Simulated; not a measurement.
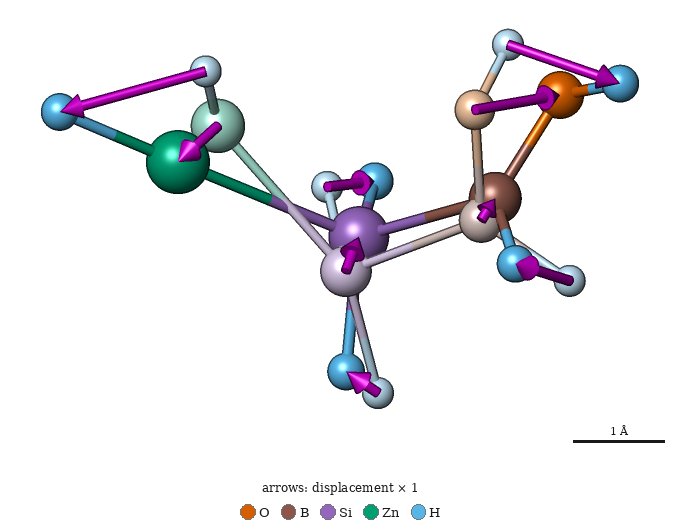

A relaxation of ZnBSiH$_{5}$O (coarse preliminary run). The starting structure is drawn faded, the final one solid; purple arrows show the displacements, at their true length. The two geometries are superimposed by the best rigid fit.

A ball-and-stick model, seen at a tilt.

The start comes from a force field.

All numbers below come from RKS PBE-D4/def2-SVP.

Input
```yaml
crystal:
  periodic: [false, false, false]
  atoms:
    - {symbol: O, position_ang: [-0.375100, 1.420800, -0.972500]}
    - {symbol: B, position_ang: [0.734300, 0.900600, -0.302500]}
    - {symbol: Si, position_ang: [0.499100, -0.639500, 0.840900]}
    - {symbol: Zn, position_ang: [-1.619600, -1.042500, 0.690200]}
    - {symbol: H, position_ang: [-0.459500, 0.978700, -1.867500]}
    - {symbol: H, position_ang: [1.803100, 1.408500, -0.448300]}
    - {symbol: H, position_ang: [1.866200, -1.003500, 1.423900]}
    - {symbol: H, position_ang: [0.043100, -1.751300, 0.065200]}
    - {symbol: H, position_ang: [-2.403000, -0.318100, 0.553400]}
basis:
  gaussian: {orbitals: def2-SVP}
hamiltonian: {xc: pbe, dispersion: d4}
relax: {f_tol: 0.03, max_steps: 200}
```

Launched with:
```bash
dft run in.yaml --threads 4 --pin off --events-out ev --progress --plain --max-ram 10444MiB
```

### What did the optimiser do to the structure, and how much energy did it gain?

Over 21 accepted moves (23 points after the start) the energy falls by 543.6 kJ/mol. Largest force component: 15 eV/Å at the start, 0.0095 eV/Å at the end. The line search rejected the trial steps at points 19, 22 of the run, counted from 0. H9 moves most after the best rigid fit: 1.69 Å. Largest moves by element: H 1.69 Å, O 1.34 Å, Zn 0.74 Å, Si 0.50 Å, B 0.31 Å. Among the contacts that change: Zn4–H9 1.076 → 1.567 Å, Si3–Zn4 2.162 → 2.377 Å, B2–Si3 1.933 → 2.017 Å, Si3–H8 1.430 → 1.512 Å. Among the angles between lasting bonds that change: Si3–Zn4–H9 126.7° → 179.2°, Zn4–Si3–H8 60.3° → 109.2°, Zn4–Si3–H7 149.1° → 108.2°. Among other motions, torsion angles change about O1–B2 by about 90°.

The run behind this (9 atoms in its input) took 29 s (wall time) on 4 threads of Arm Neoverse V1. The host was shared, so the time is rough. The program was a development build.
